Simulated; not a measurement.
# Quasiparticle gap of AlGaAs2 (zincblende [001] superlattice), part 2 of 3

Wanted: the gap of AlGaAs2 (zincblende [001] superlattice) with a many-body correction, and the time that it takes.

PBEsol, then G0W0 on it, plane waves, PAW. Known limits of the many-body steps: finite bands, screening cutoff and k mesh; no spin-orbit coupling in G0W0; d shells not analysed.

So far. Step 2 (Relaxing the structure): The program's warnings for this run: band table not solved further; pseudo functional mismatch.

## (3) Bands along the symmetry lines

Level of this step: DFT, PBEsol, plane waves, PAW.

Levels along a band path and on the mesh show where this functional puts the band edges.

The input, input.yaml:

```yaml
crystal:
  lattice:
    - [4.0116911607, 0.0, 0.0]
    - [0.0, 4.0117021963, 0.0]
    - [0.0, 0.0, 33.9276930296]
  atoms:
    - { symbol: Ga, position: [0.0, 0.0, 0.0211515738] }
    - { symbol: As, position: [0.5, 0.0, 0.0626994558] }
    - { symbol: Ga, position: [0.5, 0.5, 0.1042317832] }
    - { symbol: As, position: [0.0, 0.5, 0.1457776209] }
    - { symbol: Ga, position: [0.0, 0.0, 0.1873287642] }
    - { symbol: As, position: [0.5, 0.0, 0.2288787693] }
    - { symbol: Ga, position: [0.5, 0.5, 0.2704285989] }
    - { symbol: As, position: [0.0, 0.5, 0.3119798488] }
    - { symbol: Ga, position: [0.0, 0.0, 0.3535255829] }
    - { symbol: As, position: [0.5, 0.0, 0.3950582825] }
    - { symbol: Ga, position: [0.5, 0.5, 0.4366063146] }
    - { symbol: As, position: [0.0, 0.5, 0.4783031048] }
    - { symbol: Al, position: [0.0, 0.0, 0.5199538592] }
    - { symbol: As, position: [0.5, 0.0, 0.561730503] }
    - { symbol: Al, position: [0.5, 0.5, 0.603517882] }
    - { symbol: As, position: [0.0, 0.5, 0.6453092282] }
    - { symbol: Al, position: [0.0, 0.0, 0.6870934764] }
    - { symbol: As, position: [0.5, 0.0, 0.7288794005] }
    - { symbol: Al, position: [0.5, 0.5, 0.7706651838] }
    - { symbol: As, position: [0.0, 0.5, 0.812449601] }
    - { symbol: Al, position: [0.0, 0.0, 0.8542407918] }
    - { symbol: As, position: [0.5, 0.0, 0.8960282068] }
    - { symbol: Al, position: [0.5, 0.5, 0.937804448] }
    - { symbol: As, position: [0.0, 0.5, 0.9794550753] }
kpoints:
  mp_grid: { grid: [6, 6, 2] }
  band_path:
    path:
      - [[0.0, 0.0, 0.0], [0.5, 0.0, 0.0], [0.5, 0.5, 0.0], [0.0, 0.5, 0.0], [0.0, 0.0, 0.0], [0.0, 0.0, 0.5], [0.5, 0.0, 0.5], [0.5, 0.5, 0.5], [0.0, 0.5, 0.5], [0.0, 0.0, 0.5]]
      - [[0.5, 0.0, 0.0], [0.5, 0.0, 0.5]]
      - [[0.0, 0.5, 0.0], [0.0, 0.5, 0.5]]
      - [[0.5, 0.5, 0.0], [0.5, 0.5, 0.5]]
    npoints: 10
hamiltonian:
  xc: pbesol
  pseudopotentials: { kind: paw, paw: { folder: "./paw" } }
scf:
  occupations: { method: fermi_dirac, width: 0.02 }
  n_extra_bands: 12
output:
  eigenvalues: true
  forces: true
  stress: true
  write_density: true
  write_potential: true
  elf: true
  volumetric_format: npy
```

Started as:

```
> dft run input.yaml --threads 3 --pin off --max-ram 92160MiB --backend cuda --events-out ev --progress --plain --runs-dir out --devices 1 --max-vram 13GiB
```

Numbers of over 12 decimals in the logs are rounded to 6 here.

Output:

```text
Warning: the atoms were moved onto the symmetric positions of the space group found under crystal.symmetry.tolerance 1.0e-5 (fractional; no operation is sought that the atoms, as they stand in a round, miss by more than twice it, and no atom is moved by as much as it), and the run uses the moved positions. Before a round's move an operation carried an atom to 2.54e-5 Å from where it should land, the largest such dist [...]
[...]
GPUs: using 1 of 1 available (devices: 1).
[...]
GPU FFT provider: cuFFT
GPU libraries: cuBLAS 13.8.2, cuFFT 12.4.0, cuSOLVER 12.3.4
Crystal: 24 atoms, lattice volume = 546.022 Å³
Basis set: ecut = 420 eV, 10617 PW (Γ), exchange–correlation on 54×54×480 points (8 copies of the dense FFT grid, shifted against one another)
Bands: 150, of which v1, the nominal top of the filled ones, is band 138 counted from 1 (137 counted from 0)
Symmetry: 8 space group operations
[...]
k-points: 20 of 72
[...]
GPU buffer pool allocated for 174960 grid points (all kernels)
[...]
SCF iter   1: F=—  HF=-83373.778399 eV  |F-HF|=—  |Δ(HF+E_count)|=         —  Δρ=4.14e-2  dr2=8.34e0  ethr=3.10e-3  ⟨swp⟩=6.0  Hψ=11266  notcnv=0
[...]
SCF iter  10: F=-83371.839111 eV  HF=-83371.839111 eV  |F-HF|=1.96e-8  |Δ(HF+E_count)|=   1.00e-8  Δρ=2.24e-6  dr2=2.25e-8  ethr=3.62e-11  ⟨swp⟩=14.7  Hψ=26381  notcnv=0
SCF 1 converged in 10 iterations: F = -83371.839111 eV  dr2 = 2.25e-8
[...]
NSCF: frozen V_eff on 124 k-points
SCF converged after 10 iterations
Free energy (F): -83371.839111 eV
[...]
Internal energy: -83371.839111 eV  (E = F + TS)
E sigma→0 (E₀):  -83371.839111 eV
Fermi energy:    7.419010 eV
[...]
--- Forces (eV/Å), atoms counted from 1 ---
  atom   1  Ga     0.00000000     0.00000000    -0.00036560
  atom   2  As    -0.00000000     0.00000000    -0.00053212
  atom   3  Ga     0.00000000     0.00000000     0.00022106
  atom   4  As    -0.00000000     0.00000000    -0.00006855
  atom   5  Ga    -0.00000000     0.00000000     0.00004248
  atom   6  As     0.00000000     0.00000000     0.00000000
  atom   7  Ga    -0.00000000     0.00000000    -0.00004248
  atom   8  As    -0.00000000     0.00000000     0.00006855
  atom   9  Ga     0.00000000     0.00000000    -0.00022106
  atom  10  As    -0.00000000     0.00000000     0.00053212
  atom  11  Ga     0.00000000     0.00000000     0.00036560
  atom  12  As    -0.00000000     0.00000000     0.00060312
  atom  13  Al     0.00000000     0.00000000    -0.00101444
  atom  14  As    -0.00000000     0.00000000     0.00074260
  atom  15  Al     0.00000000     0.00000000    -0.00029934
  atom  16  As     0.00000000     0.00000000     0.00012063
  atom  17  Al    -0.00000000     0.00000000    -0.00006383
  atom  18  As    -0.00000000     0.00000000     0.00000000
  atom  19  Al     0.00000000     0.00000000     0.00006383
  atom  20  As     0.00000000     0.00000000    -0.00012063
  atom  21  Al    -0.00000000     0.00000000     0.00029934
  atom  22  As     0.00000000     0.00000000    -0.00074260
  atom  23  Al    -0.00000000     0.00000000     0.00101444
  atom  24  As     0.00000000     0.00000000    -0.00060312
  max |Σ_I F_I| component: 3.79e-28 eV/Å
--- Stress (GPa, compression-positive) ---
        0.009338       0.000000       0.000000
        0.000000       0.009338       0.000000
        0.000000       0.000000       0.006246
  P = ⅓ Tr σ = 0.0083 GPa (0.083 kbar)
--- Band table (eV; the first three rows and the last of 20) ---
  k-point 0: bands = [... 134 lower, 6.5772, 6.8766, 6.9365, 6.9365, 7.8783, 8.0275, 8.2145, 8.4131, ... 8 higher]
  k-point 1: bands = [... 134 lower, 6.6553, 6.6701, 6.9244, 6.9244, 8.0140, 8.0419, 8.2485, 8.4228, ... 8 higher]
  k-point 2: bands = [... 134 lower, 6.5444, 6.5565, 6.5989, 6.8417, 8.5051, 8.6784, 8.7587, 8.7711, ... 8 higher]
  k-point 19: bands = [... 134 lower, 4.3629, 4.3669, 4.3742, 4.3794, 8.1337, 8.1621, 8.4571, 8.4593, ... 8 higher]
```

Elapsed: 40 s, on 1 × NVIDIA H100 80GB HBM3 (shared by 6 runs) with 3 threads of AMD EPYC 7R13 (Zen 3), shared host; peak memory 1.7 GiB; 37 s of CPU time.

In the SCF lines HF is the Harris–Foulkes energy and dr2 the Hartree energy of the density residual, in eV; the loop may stop once dr2 is under the threshold and the program's other checks hold. Hψ counts applications of the Hamiltonian.

This step gave:

```
pressure             : 0.008308 GPa
filled bands         : 138
gap                  : 0.9418 eV
valence top at       : Γ
conduction bottom at : Γ
least direct gap     : 0.9418 eV
```

Over mesh and path the gap is 0.942 eV, direct, at k = Γ. The program's warnings for this run: pseudo functional mismatch; structure snapped to symmetry.

The electronic bands at the labelled points (eV, zero at the top of the highest nominally filled band):

```csv
point,band 135,band 136,band 137,band 138,band 139,band 140,band 141,band 142
Γ,-0.36,-0.06,0.00,0.00,0.94,1.09,1.28,1.48
X,-1.05,-1.05,-1.03,-1.03,1.26,1.28,1.88,1.89
S,-2.51,-2.51,-2.51,-2.51,1.16,1.18,1.72,1.76
Y,-1.05,-1.05,-1.03,-1.03,1.26,1.28,1.88,1.89
Γ,-0.36,-0.06,0.00,0.00,0.94,1.09,1.28,1.48
Z,-0.28,-0.27,-0.01,-0.01,1.08,1.11,1.31,1.49
U,-1.07,-1.06,-1.03,-1.03,1.31,1.33,1.71,1.71
R,-2.57,-2.57,-2.56,-2.56,1.20,1.23,1.52,1.52
T,-1.07,-1.06,-1.03,-1.03,1.31,1.33,1.71,1.71
Z,-0.28,-0.27,-0.01,-0.01,1.08,1.11,1.31,1.49
jump to X,-1.05,-1.05,-1.03,-1.03,1.26,1.28,1.88,1.89
U,-1.07,-1.06,-1.03,-1.03,1.31,1.33,1.71,1.71
jump to Y,-1.05,-1.05,-1.03,-1.03,1.26,1.28,1.88,1.89
T,-1.07,-1.06,-1.03,-1.03,1.31,1.33,1.71,1.71
jump to S,-2.51,-2.51,-2.51,-2.51,1.16,1.18,1.72,1.76
R,-2.57,-2.57,-2.56,-2.56,1.20,1.23,1.52,1.52
```

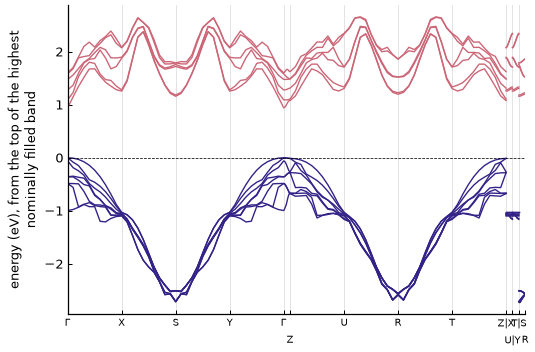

Electronic bands along the path; lines of filled and empty bands in two colours.

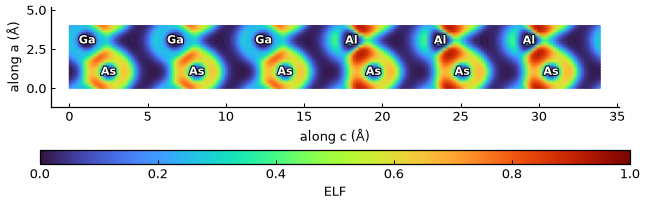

ELF in the ca plane at fractional y = 0.000, with atoms of Ga and As and Al within 0.2 Å of it. It is the smooth field of the valence electrons, not physical close to the nuclei. The map starts off the cell's origin, so that atoms lie inside it.

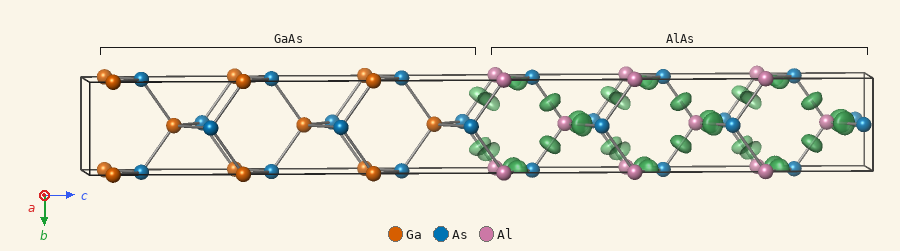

Surface of ELF = 0.84.

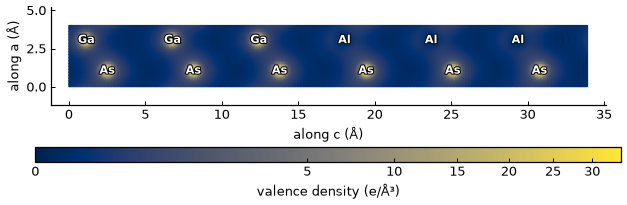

Valence density in the ca plane at fractional y = 0.000, with atoms of Ga and As and Al within 0.2 Å of it. It is the smooth field of the valence electrons, not physical close to the nuclei. The map starts off the cell's origin, so that atoms lie inside it. The colour scale is stretched toward low values.

## (4) G0W0 on the 4×4×1 mesh

G0W0 replaces the xc potential by a self-energy built once from the orbitals of the start. Levels are corrected in the window of bands that the input names, at points of the mesh.

This step: G0W0 on PBEsol, plane waves, PAW.

Edit input.yaml of step 3 so:

```diff
@@ -31,10 +31,3 @@
 kpoints:
-  mp_grid: { grid: [6, 6, 2] }
-  band_path:
-    path:
-      - [[0.0, 0.0, 0.0], [0.5, 0.0, 0.0], [0.5, 0.5, 0.0], [0.0, 0.5, 0.0], [0.0, 0.0, 0.0], [0.0, 0.0, 0.5], [0.5, 0.0, 0.5], [0.5, 0.5, 0.5], [0.0, 0.5, 0.5], [0.0, 0.0, 0.5]]
-      - [[0.5, 0.0, 0.0], [0.5, 0.0, 0.5]]
-      - [[0.0, 0.5, 0.0], [0.0, 0.5, 0.5]]
-      - [[0.5, 0.5, 0.0], [0.5, 0.5, 0.5]]
-    npoints: 10
+  mp_grid: { grid: [4, 4, 1] }
 hamiltonian:
@@ -43,11 +36,8 @@
 scf:
-  occupations: { method: fermi_dirac, width: 0.02 }
-  n_extra_bands: 12
-output:
-  eigenvalues: true
-  forces: true
-  stress: true
-  write_density: true
-  write_potential: true
-  elf: true
-  volumetric_format: npy
+  occupations: { method: fixed }
+gw:
+  n_empty_bands: 1629
+  ecut_chi: 120.0
+  qp_bands: [v4, c4]
+  qp_kpoints: band_edges
+  screening: { model: contour_deformation }
```

Output:

```text
[...]
GPUs: using 1 of 1 available (devices: 1).
[...]
GPU FFT provider: cuFFT
GPU libraries: cuBLAS 13.8.2, cuFFT 12.4.0, cuSOLVER 12.3.4
Crystal: 24 atoms, lattice volume = 546.022 Å³
Basis set: ecut = 420 eV, 10617 PW (Γ)
Bands: 166, of which v1, the nominal top of the filled ones, is band 138 counted from 1 (137 counted from 0)
Symmetry: 8 space group operations
[...]
k-points: 6 of 16
[...]
GPU buffer pool allocated for 174960 grid points (all kernels)
[...]
SCF iter   1: F=—  HF=-83373.333283 eV  |F-HF|=—  |Δ(HF+E_count)|=         —  Δρ=4.18e-2  dr2=8.66e0  ethr=3.10e-3  ⟨swp⟩=4.5  Hψ=3088  notcnv=0  defer=152
[...]
SCF iter  10: F=-83371.331070 eV  HF=-83371.331070 eV  |F-HF|=8.69e-8  |Δ(HF+E_count)|=   2.01e-6  Δρ=4.28e-6  dr2=8.88e-8  ethr=3.62e-11  ⟨swp⟩=12.2  Hψ=5787  notcnv=0
SCF 1 converged in 10 iterations: F = -83371.331070 eV  dr2 = 8.88e-8
[...]
the band table was solved once the SCF had ended and its energy, with any forces and stress, was formed, with the checks that follow a solve (3372 applications of the Hamiltonian). They found nothing against the state; the energy, forces and stress were not computed again (output.eigenvalues in the input reference)
[...]
G₀W₀ screening: q 1/6
[... further progress lines ...]
[...]
SCF converged after 10 iterations
Free energy (F): -83371.331070 eV
[...]
Internal energy: -83371.331070 eV  (E = F + TS)
E sigma→0 (E₀):  -83371.331070 eV
Fermi energy:    6.958656 eV
[...]
--- Band table (eV; the first three rows and the last of 6) ---
  k-point 0: bands = [... 134 lower, 6.5929, 6.8879, 6.9587, 6.9587, 7.8887, 8.0223, 8.2138, 8.4251, ... 24 higher]
  k-point 1: bands = [... 134 lower, 6.2584, 6.3666, 6.4902, 6.7240, 8.6269, 8.7288, 8.8051, 8.9248, ... 24 higher]
  k-point 2: bands = [... 134 lower, 5.8964, 5.9006, 5.9285, 5.9302, 8.2046, 8.2279, 8.8244, 8.8409, ... 24 higher]
  k-point 5: bands = [... 134 lower, 4.4327, 4.4354, 4.4403, 4.4403, 8.0924, 8.1162, 8.6592, 8.6981, ... 24 higher]
--- G₀W₀: contour deformation, 7 samples at zero and on the imaginary axis and 1 off it, 16 q-points, 1629 empty bands' worth ---
  eigenvalues of the whole cell's RPA ε∞ on this k-mesh (on a slab, of 1 + 4πα/V) = 13.7137, 18.8665, 18.8665; static W/v taken at q = 0 is 0.048054
  bands read: the sum over 1767 bands ends inside a degenerate multiplet in 1 slot, whose members it reads at an even weight; the widest, k=0: bands 1767 to 1768 (counted from 1) at 1/2 each
  gw.qp_kpoints: band_edges: 4 of 6 stored k-points solved, in 1 pass; an edge of the gap read off the rows below is read off those points alone
    valence top: of the k-points left out ik 3 came nearest to being solved in a further pass, in band 138 (counted from 1, as in the quasiparticle table): it holds the edge there only if its correction is more favourable than any solved in that band by at least 1.049 eV; those differ by 0.099 eV
    conduction bottom: of the k-points left out ik 3 came nearest to being solved in a further pass, in band 139 (counted from 1, as in the quasiparticle table): it holds the edge there only if its correction is more favourable than any solved in that band by at least 0.986 eV; those differ by 0.271 eV
    ik  band        ε_KS         Σx   Σc(E_QP)       V_xc       Z   E_QP_lin       E_QP  E_QP is
     0   135      6.5929   -16.2078     1.2332   -14.4913  0.7595     6.1021     6.1096  root
     0   136      6.8879   -15.9496     0.7098   -14.8105  0.7667     6.4547     6.4586  root
     0   137      6.9587   -16.6621     1.1157   -15.0850  0.7635     6.4921     6.4973  root
     0   138      6.9587   -16.6621     1.1157   -15.0850  0.7635     6.4921     6.4973  root
     0   139      7.8887   -10.9356    -3.4815   -14.7752  0.7771     8.2492     8.2468  root
     0   140      8.0223    -6.1138    -3.7461    -9.9976  0.7788     8.1604     8.1600  root
     0   141      8.2138    -6.0776    -3.7892    -9.9750  0.7776     8.3223     8.3220  root
     0   142      8.4251    -6.8616    -3.7991   -10.7410  0.7810     8.5055     8.5053  root
     1   135      6.2584   -15.8727     1.0649   -14.3568  0.7608     5.8024     5.8075  root
     1   136      6.3666   -15.9328     1.3601   -14.0340  0.7583     5.8196     5.8279  root
     1   137      6.4902   -16.3392     1.3079   -14.5408  0.7586     5.9928     5.9997  root
     1   138      6.7240   -16.6397     1.2263   -14.9445  0.7612     6.2495     6.2551  root
     1   139      8.6269    -9.7349    -3.7461   -13.7638  0.7740     8.9114     8.9097  root
     1   140      8.7288    -9.4839    -3.7756   -13.5256  0.7738     8.9963     8.9948  root
     1   141      8.8051    -6.4335    -3.9153   -10.5085  0.7748     8.9654     8.9649  root
     1   142      8.9248    -8.7817    -3.8819   -12.9173  0.7711     9.1799     9.1784  root
     2   135      5.8964   -16.3123     1.5365   -14.2810  0.7532     5.3941     5.4016  root
     2   136      5.9006   -15.8234     1.2825   -14.0410  0.7573     5.3940     5.4008  root
     2   137      5.9285   -16.3389     1.5330   -14.3149  0.7536     5.4306     5.4377  root
     2   138      5.9302   -16.3548     1.5329   -14.3309  0.7537     5.4322     5.4393  root
     2   139      8.2046    -9.5704    -3.6627   -13.5033  0.7771     8.4761     8.4747  root
     2   140      8.2279    -9.5651    -3.6612   -13.4960  0.7770     8.4991     8.4976  root
     2   141      8.8244    -9.5151    -3.8222   -13.5948  0.7691     9.0845     9.0818  root
     2   142      8.8409    -9.4720    -3.8225   -13.5540  0.7694     9.1028     9.1004  root
     5   135      4.4327   -15.3721     1.9516   -12.8634  0.7358     3.8641     3.8756  root
     5   136      4.4354   -15.3870     1.9502   -12.8865  0.7353     3.8738     3.8851  root
     5   137      4.4403   -15.3935     1.9479   -12.8853  0.7367     3.8687     3.8801  root
     5   138      4.4403   -15.3935     1.9479   -12.8853  0.7367     3.8687     3.8801  root
     5   139      8.0924    -5.8364    -3.6450    -9.5686  0.7821     8.1798     8.1796  root
     5   140      8.1162    -5.8672    -3.6472    -9.6005  0.7822     8.2025     8.2023  root
     5   141      8.6592    -6.2564    -3.7633   -10.1048  0.7764     8.7445     8.7443  root
     5   142      8.6981    -6.3277    -3.7686   -10.1799  0.7768     8.7819     8.7817  root
```

Elapsed: 2.7 min, on 1 × NVIDIA H100 80GB HBM3 (shared by 6 runs) with 3 threads; peak memory 6.4 GiB; 2.8 min of CPU time.

This step gave:

| Item | Value |
| --- | --- |
| bands summed | 1767 |
| RPA ε∞ on this mesh (eigenvalues) | 13.71, 18.87, 18.87 |
| plane waves in the screening matrix | 1609 |
| q-points in the mesh | 16 |
| G0W0 gap over the corrected points | 1.663 eV |
| k of the valence top | 0, 0, 0 |
| k of the conduction bottom | 0, 0, 0 |
| starting gap on the mesh | 0.9300 eV |
| Z at the valence top | 0.7635 |
| Z at the conduction bottom | 0.7788 |
| least direct G0W0 gap over the corrected points | 1.663 eV |

Over 4 of 6 irreducible mesh points the G0W0 gap is 1.663 eV, direct, at k = Γ. The PBEsol gap of this run on the mesh is 0.930 eV. Other states bound it: the two that bound the G0W0 gap lie 1.064 eV apart in PBEsol, so state for state the correction is 1.663 − 1.064 = +0.599 eV, while gap against gap it is 1.663 − 0.930 = +0.733 eV. The start of this run differs from the step before in mesh (6×6×2 and 4×4×1). The program's warnings for this run: pseudo functional mismatch; structure snapped to symmetry.

Labels follow the order of the start: v1 is the top filled band, c1 the lowest empty one; levels that stay degenerate share a row, the window can cut a multiplet, doubted levels are not marked in this list, bands outside the window were not corrected, and the list may be a part of the corrected levels. The levels before and after the correction (eV, zero at the valence-band top of each column):

```csv
,conduction bottom,valence top
Kohn-Sham,0.93,0.00
G0W0,1.66,0.00
```

```csv
,level,occupation,energy (eV)
Kohn-Sham,Γ v4,2,-0.366
Kohn-Sham,Γ v3,2,-0.071
Kohn-Sham,Γ v2-v1,2,0.000
Kohn-Sham,Γ c1,0,0.930
Kohn-Sham,Γ c2,0,1.064
Kohn-Sham,Γ c3,0,1.255
Kohn-Sham,Γ c4,0,1.466
G0W0,Γ v4,2,-0.388
G0W0,Γ v3,2,-0.039
G0W0,Γ v2-v1,2,0.000
G0W0,Γ c1,0,1.749
G0W0,Γ c2,0,1.663
G0W0,Γ c3,0,1.825
G0W0,Γ c4,0,2.008
```

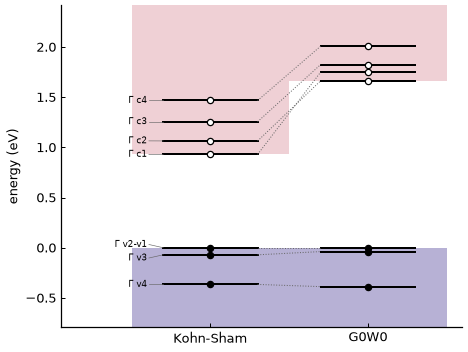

Levels before and after the correction. Shaded: valence and conduction bands. Filled marks are occupied levels, open marks empty ones.

The parts of the quasiparticle energy for the two states that bound the G0W0 gap, in eV on the run's own scale (QP = start + Σx + Σc − Vxc, with Σc at the quasiparticle energy):

```csv
edge,k,band,start,Σx,Σc,Vxc,Z,QP
valence top,Γ,137,6.959,−16.662,1.116,−15.085,0.763,6.497
conduction bottom,Γ,140,8.022,−6.114,−3.746,−9.998,0.779,8.160
```

(Part 2 of 3 ends here.)

[Paths, hosts, dates, memory and timing lines, banners, echoed tables and standing remarks are left out of the program output.]

[Logs are printed without paths, hosts, clocks, repeated set-up lines and the standing remarks that a program may print on its own settings, such as how far it seeks lower states.]

[Runs of the session that timed out or met a known fault of the program may be left out.]

[Cells called generated may have been cut or substituted from an entry of the Crystallography Open Database or the Materials Project.]

[Hosts, paths, dates, database ids (printed as entryN), source tags and the programs' standing remarks are cut or masked in the printed files.]

[Where an RPA ε∞ is given, it is that of the G0W0 mesh and is not shown converged in it. Names of k-points follow the symmetry that the program found, which can be lower than the space group named. Band edges on a path are those of the sampled points; other points can move an edge, and change direct to indirect where valleys lie close.]

[Hybrid gaps are those of their k-mesh and are not shown converged in it.]
